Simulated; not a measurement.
# The potential across Cu(110)

A slab of Cu(110) between vacuum on both sides (PBE, 14 × 20 k-points in the plane). The curve is the electrostatic potential energy of an electron, averaged over planes parallel to the surface; zero is the Fermi level.

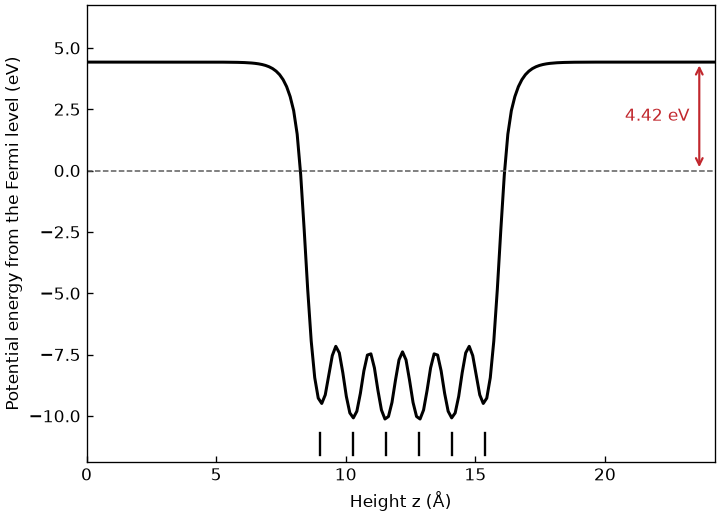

Away from the slab the potential is flat, and its height above the Fermi level is the work function: 4.42 eV on both faces. The ticks at the foot mark the six atomic layers, 6.4 Å from the first to the last. Near the atoms the curve depends on how their cores are smoothed; only its flat parts count here. With so few layers the work function can still change by about a tenth of an eV as the slab grows.

Values given without a source come from calculations.

The run (SCF, PBE, Cu, 6 atoms, k-mesh 14×20×1, cutoff 420 eV) took 80 s on 4 threads of AMD EPYC 7R43 (Zen 3), shared host.
